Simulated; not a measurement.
# From PBEsol to G0W0: TeWSe (2H monolayer (Janus))

Aim: the quasiparticle gap of TeWSe (2H monolayer (Janus)), starting from PBEsol.

Program: an electronic-structure code. Level of theory: PBEsol, then G0W0 on it, plane waves, PAW. Results are calculated unless marked as measured.

**1. Starting point**

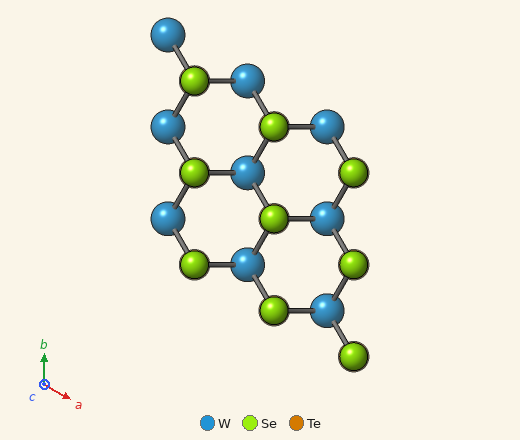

Start, viewed from above; tungsten blue, selenium green, tellurium orange. 3×3×1 cells are drawn.

The cell holds 3 atoms: 1 W, 1 Se and 1 Te. Its edges and angles: a = 3.381 Å, b = 3.381 Å, c = 30.200 Å, α = 90.0°, β = 90.0°, γ = 120.0°. Vacuum lies along c.

The structure was relaxed with PBEsol. The runs that relaxed it are not among those shown. Spin-orbit coupling is left out unless a step names it. The Coulomb interaction is cut off across the vacuum.

**2. Bands along the symmetry lines**

Levels along a band path, at the cheap level, show where the edges lie and whether the meshes to come will hold them.

This step: DFT, PBEsol, plane waves, PAW; PAW set soft_1.

The input, input.yaml:

```yaml
crystal:
  lattice:
    - [3.3814410947, 0.0, 0.0]
    - [-1.6907205473, 2.9284138894, 0.0]
    - [0.0, 0.0, 30.2]
  atoms:
    - { symbol: W, position: [0.3333333333, 0.6666666667, 0.5041438532] }
    - { symbol: Se, position: [0.6666666667, 0.3333333333, 0.5577226774] }
    - { symbol: Te, position: [0.6666666667, 0.3333333333, 0.4422773226] }
  periodic: [true, true, false]
kpoints:
  mp_grid: { grid: [6, 6, 1] }
  band_path:
    path:
      - [0, 0, 0]
      - [0.5, 0, 0]
      - [0.3333333333333, 0.3333333333333, 0]
      - [0, 0, 0]
    npoints: 10
hamiltonian:
  xc: pbesol
  pseudopotentials: { kind: paw, paw: { folder: soft_1 }, xc_functional: pbe }
scf:
  occupations: { method: fermi_dirac, width: 0.02 }
  n_extra_bands: 5
output:
  eigenvalues: true
  write_density: true
  write_potential: true
  elf: true
  volumetric_format: npy
```

Run with:

```console
$ dft run input.yaml --threads 4 --pin off --max-ram 17510MiB --backend cpu --events-out ev --progress --plain --runs-dir out
```

Numbers of over 12 decimals in the logs are rounded to 6 here.

The program printed:

```text
scf.n_extra_bands = 5 over 23 filled bands (N_el = 46.0): the run solves 28 bands
Engine: dft, aarch64-unknown-linux-gnu
Pseudopotentials: kind: paw
Pseudopotential: W, paw, valence charge 14, recommended cutoff 420 eV (normal), soft_1/W.paw
Pseudopotential: Se, paw, valence charge 16, recommended cutoff 420 eV (normal), soft_1/Se.paw
Pseudopotential: Te, paw, valence charge 16, recommended cutoff 420 eV (normal), soft_1/Te.paw
Functional definition: PBEsol
  exchange = pbesol_x
  correlation = pbesol_c
Crystal: 3 atoms, lattice volume = 299.048 Å³
Basis set: ecut = 420 eV, 5885 PW (Γ)
Bands: 28, of which v1, the nominal top of the filled ones, is band 23 counted from 1 (22 counted from 0)
Symmetry: 6 space group operations
Space group: P3m1 (ITA 156), of the structure as read, at distance tolerance 6.7e-5 Å
k-points: 7 of 36 (time reversal used)
Non-local potential: W, projectors of the file, l = 0: 3, l = 1: 2, l = 2: 2, l = 3: 1
Non-local potential: Se, projectors of the file, l = 0: 2, l = 1: 2, l = 2: 3, l = 3: 1
Non-local potential: Te, projectors of the file, l = 0: 2, l = 1: 2, l = 2: 2, l = 3: 1
PAW form: soft (Blöchl's): semilocal exchange-correlation on the pseudo side does not see the compensation charge
PAW frozen core: W, regenerated for the run's functional, and the local potential with it (the file was generated under x = pbe(κ = 0.804, μ = 0.219515), c = pbe(β = 0.066725))
PAW frozen core: Se, regenerated for the run's functional, and the local potential with it (the file was generated under x = pbe(κ = 0.804, μ = 0.219515), c = pbe(β = 0.066725))
PAW frozen core: Te, regenerated for the run's functional, and the local potential with it (the file was generated under x = pbe(κ = 0.804, μ = 0.219515), c = pbe(β = 0.066725))
PAW one-centre angular grid: W, 590 points (default); XC on 64 Gauss nodes
PAW one-centre angular grid: Se, 590 points (default); XC on 64 Gauss nodes
PAW one-centre angular grid: Te, 590 points (default); XC on 64 Gauss nodes
Initial density: superposition of atomic densities (neutral atoms: chi_scale 0, normalization atom)
Initial wavefunctions: pseudopotential atomic-orbital guess
Functional: x = pbesol(κ = 0.804, μ = 0.123457), c = pbesol(β = 0.046)
SCF iter   1: F=—  HF=-22584.721920 eV  |F-HF|=—  |Δ(HF+E_count)|=         —  Δρ=1.50e-2  dr2=2.52e0  ethr=3.10e-3  ⟨swp⟩=17.3  Hψ=1564  notcnv=0
preconditioner: auto → Resta (q_TF=auto, 1.997 Å⁻¹)  ε∞=2.2  [insulator: Δε(μ)=1.303 eV  Ē_g=8.445 eV  σ=0.020 eV  W_gap=1.00  n_scr=18 (ndim 8)  ℏωp=9.1 eV  f_vac=0.748  D(μ)=0.00/eV (n_scr^D=0)  ε∞_Penn≈2.2  vacuum switching on, ρ_ref=5.2e-3 e/Å³]
SCF iter   2: F=—  HF=-22584.678061 eV  |F-HF|=—  |Δ(HF+E_count)|=   4.39e-2  Δρ=1.37e-2  dr2=4.18e0  ethr=3.10e-3  ⟨swp⟩=4.9  Hψ=409  notcnv=0  defer=7
SCF iter   3: F=—  HF=-22584.333384 eV  |F-HF|=—  |Δ(HF+E_count)|=   3.45e-1  Δρ=6.81e-3  dr2=4.92e-1  ethr=3.10e-3  ⟨swp⟩=4.3  Hψ=400  notcnv=0  defer=7
SCF iter   4: F=—  HF=-22584.287385 eV  |F-HF|=—  |Δ(HF+E_count)|=   4.60e-2  Δρ=3.44e-3  dr2=1.09e-1  ethr=1.07e-3  ⟨swp⟩=3.6  Hψ=342  notcnv=0  defer=7
SCF iter   5: F=—  HF=-22584.274405 eV  |F-HF|=—  |Δ(HF+E_count)|=   1.30e-2  Δρ=1.40e-3  dr2=4.76e-3  ethr=2.37e-4  ⟨swp⟩=3.1  Hψ=337  notcnv=0  defer=7
SCF iter   6: F=—  HF=-22584.274514 eV  |F-HF|=—  |Δ(HF+E_count)|=   1.09e-4  Δρ=4.37e-4  dr2=1.00e-3  ethr=1.03e-5  ⟨swp⟩=3.6  Hψ=471  notcnv=0  defer=7
SCF iter   7: F=—  HF=-22584.274510 eV  |F-HF|=—  |Δ(HF+E_count)|=   3.99e-6  Δρ=1.40e-4  dr2=5.27e-5  ethr=2.17e-6  ⟨swp⟩=2.9  Hψ=305  notcnv=0  defer=7
SCF iter   8: F=—  HF=-22584.274530 eV  |F-HF|=—  |Δ(HF+E_count)|=   2.01e-5  Δρ=3.82e-5  dr2=4.97e-6  ethr=1.15e-7  ⟨swp⟩=3.4  Hψ=330  notcnv=0  defer=7
SCF iter   9: F=—  HF=-22584.274535 eV  |F-HF|=—  |Δ(HF+E_count)|=   5.27e-6  Δρ=8.37e-6  dr2=4.46e-7  ethr=1.08e-8  ⟨swp⟩=3.7  Hψ=426  notcnv=0  defer=7
SCF iter  10: F=-22584.274535 eV  HF=-22584.274535 eV  |F-HF|=2.70e-8  |Δ(HF+E_count)|=   1.74e-7  Δρ=3.05e-6  dr2=3.35e-8  ethr=2.17e-10  ⟨swp⟩=17.1  Hψ=915  notcnv=0
SCF 1 converged in 10 iterations: F = -22584.274535 eV  dr2 = 3.35e-8
  greatest PAW one-centre occupation: 1.000 electrons in one spin orbital (limit 2), on the Se atom at site 1 (counted from 0), in its partial waves of l = 2
NSCF: frozen V_eff on 31 k-points
WARN: The output density's exchange-correlation potential varies sharply where the density is thin. Do not read a vacuum level from v_tot or v_xc, or from such a field of the output density. On a cell that repeats whose density bears no net charge and no dipole along the vacuum's axis use v_es (v_loc + v_h of the components); under efield.dipole_correction with no amplitude use v_es + v_field, which holds any externa [...]
SCF converged after 10 iterations
Free energy (F): -22584.274535 eV
Harris-Foulkes:  -22584.274535 eV  (|F-HF|=2.70e-8)
Internal energy: -22584.274535 eV  (E = F + TS)
E sigma→0 (E₀):  -22584.274535 eV
Fermi energy:    -4.252568 eV
--- Per-component energies (eV) ---
  E_band       = -1533.241468
  E_kinetic    = 707.612891
  E_local      = -116435.121532  (includes V_loc(G=0)·N_el)
  E_nonlocal   = -305.801779
  E_hartree    = 57837.931300
  E_xc         = -472.538094
  E_vxc        = -424.134284  (∫ρ·V_xc dr)
  E_paw        = -15132.236845  (= ΣΔE_a)
  E_vpaw       = -751.635479  (= ΣTr[D̂ρ^β])
  E_aug_tail   = -0.000125  (compensation charges beyond the density's cutoff)
  E_ewald      = 51214.274528
  E_core_change = 1.605121  (= ΣΔE_core)
  E_smearing   = -0.000000  (= −TS)
  E_closure    = -0.000000  (closes the sum)
  Σ components = -22584.274535   (vs F -22584.274535, Δ=0.00e0)
--- Band table (eV; the first three rows and the last of 7) ---
  k-point 0: bands = [... 19 lower, -7.1727, -5.7776, -5.7776, -5.2554, -1.9872 (-1.9872°), -1.9872 (-1.9872°), -1.1517, -1.1517, ... 1 higher]
  k-point 1: bands = [... 19 lower, -7.0195, -6.2426, -6.1143, -5.4014, -2.8090, -2.3693, -2.1147, -1.1818, ... 1 higher]
  k-point 2: bands = [... 19 lower, -7.4383, -6.8680, -6.0840, -5.7570, -3.1600, -2.7177, -1.7598, -0.7446, ... 1 higher]
  k-point 6: bands = [... 19 lower, -8.4134, -8.2951, -7.0500, -4.9940, -3.4973, -2.5599, -1.6140, -0.2086, ... 1 higher]
  ° read free of the cell's end (the report's vacuum.weakly_bound_levels)
```

Run time: 5.3 s. Hardware: 4 threads of Arm Neoverse V1, shared host; peak memory 0.59 GiB; 20 s of CPU time.

Numbers from this step:

```yaml
filled_bands: 23
gap: 1.496 eV
valence_top_at: K
conduction_bottom_at: k = (0.200, 0.200, 0.000)
least_direct_gap: 1.497 eV
cell_height: 30.20 Å
thickness_between_outer_atoms: 3.486 Å
ionisation_potential_top_face: 5.329 eV
electron_affinity_top_face: 3.832 eV
```

The gap is indirect, with the least direct gap 0.000 eV higher.

Electronic bands along the path, in eV, zero at the top of the highest nominally filled band:

```
point  band 20  band 21  band 22  band 23  band 24  band 25  band 26  band 27
    Γ    -2.18    -0.78    -0.78    -0.26     3.01     3.01     3.84     3.84
    M    -2.73    -1.99    -0.91    -0.48     2.26     2.37     3.33     4.19
    K    -3.42    -3.30    -2.06     0.00     1.50     2.43     3.38     4.79
    Γ    -2.18    -0.78    -0.78    -0.26     3.01     3.01     3.84     3.84
```

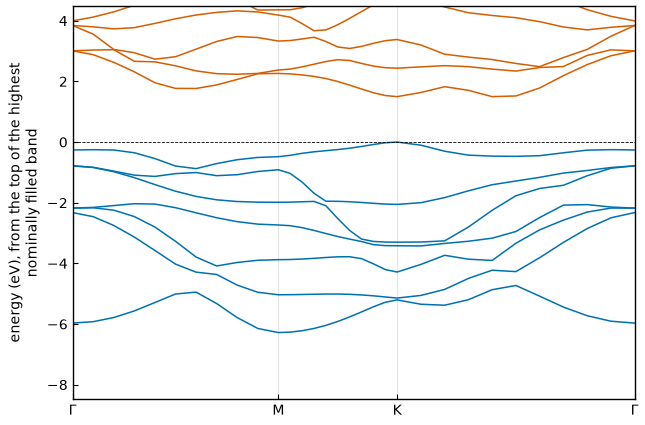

Electronic bands along the path; lines of filled and empty bands in two colours.

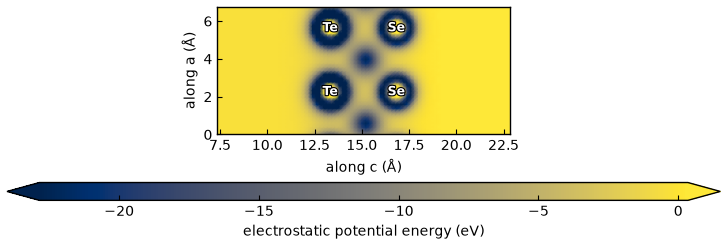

Electrostatic potential energy in the ca plane at fractional y = 0.333, with atoms of Se and Te within 0.2 Å of it. With pseudopotentials it is smooth inside the atoms' cores, unlike the true potential. The far vacuum is left out of the map.

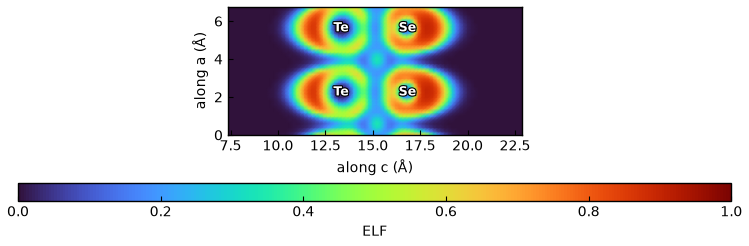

ELF in the ca plane at fractional y = 0.333, with atoms of Se and Te within 0.2 Å of it. It is the smooth field of the valence electrons, not physical close to the nuclei. The far vacuum is left out of the map.

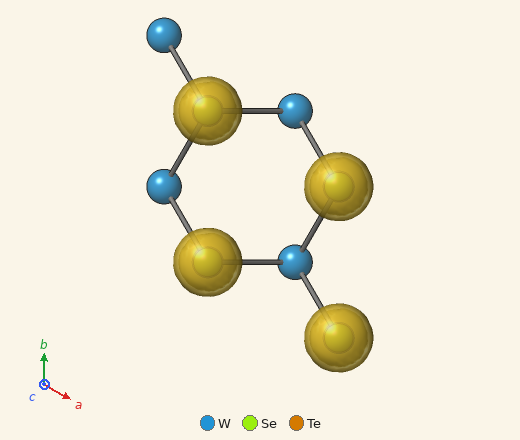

Surface of ELF = 0.82. 2×2×1 cells are drawn.

**3. The quasiparticle correction**

Now the one-shot GW correction: screening in the RPA, then the self-energy of the levels asked for. This step takes PAW set soft_1 files.

This step: G0W0 on PBEsol, plane waves, PAW; PAW set soft_1.

input.yaml, the sections that differ from step 2:

```yaml
kpoints:
  mp_grid: { grid: [6, 6, 1] }
scf:
  occupations: { method: fixed }
  convergence: { dr2_threshold: 1.0e-10 }
gw:
  n_empty_bands: 579
  ecut_chi: 90.0
  qp_bands: [v2, c2]
  qp_kpoints: band_edges
  screening: { model: contour_deformation }
# crystal, hamiltonian: as in step 2
# output: removed
```

The program printed:

```text
[...]
Crystal: 3 atoms, lattice volume = 299.048 Å³
Basis set: ecut = 420 eV, 5885 PW (Γ)
Bands: 28, of which v1, the nominal top of the filled ones, is band 23 counted from 1 (22 counted from 0)
Symmetry: 6 space group operations
[...]
k-points: 7 of 36 (time reversal used)
[...]
SCF iter   1: F=—  HF=-22584.727456 eV  |F-HF|=—  |Δ(HF+E_count)|=         —  Δρ=1.50e-2  dr2=2.51e0  ethr=3.10e-3  ⟨swp⟩=7.9  Hψ=974  notcnv=0  defer=20
[...]
SCF iter  14: F=-22584.274535 eV  HF=-22584.274535 eV  |F-HF|=1.46e-11  |Δ(HF+E_count)|=  3.64e-11  Δρ=6.94e-8  dr2=5.02e-11  ethr=1.00e-12  ⟨swp⟩=17.6  Hψ=1189  notcnv=0
SCF 1 converged in 14 iterations: F = -22584.274535 eV  dr2 = 5.02e-11
[...]
NSCF: frozen V_eff on 7 k-points
G₀W₀ screening: q 1/7
[... further progress lines ...]
SCF converged after 14 iterations
Free energy (F): -22584.274535 eV
[...]
Internal energy: -22584.274535 eV  (E = F + TS)
E sigma→0 (E₀):  -22584.274535 eV
Fermi energy:    -4.993589 eV
[...]
--- Band table (eV; the first three rows and the last of 7) ---
  k-point 0: bands = [... 19 lower, -7.1723, -5.7772, -5.7772, -5.2549, -1.9868 (-1.9868°), -1.9868 (-1.9868°), -1.1513, -1.1513, ... 1 higher]
  k-point 1: bands = [... 19 lower, -7.0191, -6.2422, -6.1139, -5.4009, -2.8086, -2.3688, -2.1143, -1.1814, ... 1 higher]
  k-point 2: bands = [... 19 lower, -7.4378, -6.8676, -6.0835, -5.7566, -3.1595, -2.7173, -1.7593, -0.7441, ... 1 higher]
  k-point 6: bands = [... 19 lower, -8.4130, -8.2947, -7.0495, -4.9936, -3.4969, -2.5594, -1.6136, -0.2082, ... 1 higher]
  ° read free of the cell's end (the report's vacuum.weakly_bound_levels)
--- G₀W₀: contour deformation, 7 samples at zero and on the imaginary axis and 2 off it, 36 q-points, 579 empty bands' worth ---
  eigenvalues of the whole cell's RPA ε∞ on this k-mesh (on a slab, of 1 + 4πα/V) = 1.1889, 4.5965, 4.5965; static W/v taken at q = 0 is 0.425456
  gw.qp_kpoints: band_edges: 7 of 7 stored k-points solved, in 1 pass; an edge of the gap read off the rows below is read off those points alone
    ik  band        ε_KS         Σx   Σc(E_QP)       V_xc       Z   E_QP_lin       E_QP  E_QP is
     0    22     -5.7772   -19.7593     0.8984   -18.7279  0.7233    -5.9107    -5.9102  root
     0    23     -5.2549   -17.6571     0.7460   -16.6861  0.7212    -5.4814    -5.4800  root
     0    24     -1.9868   -13.7653    -3.8601   -18.1048  0.7165    -1.4977    -1.5075  root
     0    25     -1.9868   -13.7653    -3.8601   -18.1048  0.7165    -1.4977    -1.5075  root
     1    22     -6.1139   -19.3111     1.1204   -18.0275  0.7168    -6.2781    -6.2772  root
     1    23     -5.4009   -18.2473     0.9238   -17.1084  0.7189    -5.6175    -5.6161  root
     1    24     -2.8086   -12.3501    -3.6572   -16.4234  0.7302    -2.3861    -2.3925  root
     1    25     -2.3688   -13.2853    -3.9217   -17.7383  0.7322    -1.8267    -1.8376  root
     2    22     -6.0835   -17.9994     1.2020   -16.5865  0.7083    -6.2962    -6.2945  root
     2    23     -5.7566   -18.3461     1.1579   -16.9221  0.7285    -6.0249    -6.0227  root
     2    24     -3.1595   -13.1367    -3.7903   -17.3842  0.7238    -2.6950    -2.7024  root
     2    25     -2.7173   -14.8717    -3.9387   -19.3100  0.7120    -2.2078    -2.2177  root
     3    22     -5.9073   -17.3083     1.2059   -15.8066  0.7207    -6.2061    -6.2030  root
     3    23     -5.4772   -17.4704     1.1574   -15.9740  0.7395    -5.8196    -5.8161  root
     3    24     -2.7312   -16.2289    -4.3204   -21.1217  0.7004    -2.1448    -2.1587  root
     3    25     -2.6207   -13.3209    -4.1680   -17.9545  0.7108    -2.1453    -2.1551  root
     4    22     -6.2787   -17.5337     1.5385   -15.5923  0.7293    -6.6877    -6.6817  root
     4    23     -5.4654   -18.7743     0.9712   -17.6073  0.7188    -5.6623    -5.6612  root
     4    24     -3.4747   -12.8716    -3.4510   -16.7553  0.7324    -3.0363    -3.0420  root
     4    25     -2.6542   -14.1168    -4.0979   -18.7062  0.7125    -2.1525    -2.1627  root
     5    22     -6.8024   -18.0027     1.8959   -15.6865  0.7145    -7.2299    -7.2226  root
     5    23     -5.3517   -17.8418     0.6774   -16.9751  0.7222    -5.5421    -5.5411  root
     5    24     -3.0726   -13.9492    -3.7534   -18.1626  0.7192    -2.6050    -2.6126  root
     5    25     -2.4810   -15.5305    -4.4788   -20.5641  0.6977    -1.9111    -1.9262  root
     6    22     -7.0495   -18.7288     2.0128   -16.3332  0.7034    -7.4386    -7.4324  root
     6    23     -4.9936   -17.8101     0.2609   -17.4140  0.7223    -5.1292    -5.1288  root
     6    24     -3.4969   -15.1852    -3.7498   -19.4602  0.7158    -2.9628    -2.9717  root
     6    25     -2.5594   -12.7463    -3.8578   -17.0973  0.7293    -2.0575    -2.0664  root
```

The job ended after 8.9 min (4 threads; peak memory 6.1 GiB).

Numbers from this step:

| Quantity | Value |
| --- | --- |
| bands summed | 602 |
| plane waves in the screening matrix | 605 |
| q-points in the mesh | 36 |
| G0W0 gap on the mesh | 2.087 eV |
| k of the valence top | 0.3333, 0.3333, 0 |
| k of the conduction bottom | 0.1667, 0.1667, 0 |
| starting gap on the mesh | 1.497 eV |
| Z at the valence top | 0.7223 |
| Z at the conduction bottom | 0.7324 |
| least direct G0W0 gap on the computed points | 2.157 eV |

The gap on the mesh goes from 1.50 eV to 2.09 eV, a correction of +0.59 eV, though a band edge has moved to another state.

(Continued in part 2 of 2.)

[Paths, hosts, dates, memory and timing lines, banners, echoed tables and standing remarks are left out of the program output.]

[Logs are printed without paths, hosts, clocks, repeated set-up lines and the standing remarks that a program may print on its own settings, such as how far it seeks lower states.]

[Runs of the session that timed out or met a known fault of the program may be left out.]

[Cells called generated may have been cut or substituted from an entry of the Crystallography Open Database or the Materials Project.]

[Hosts, paths, dates, database ids (printed as entryN), source tags and the programs' standing remarks are cut or masked in the printed files.]
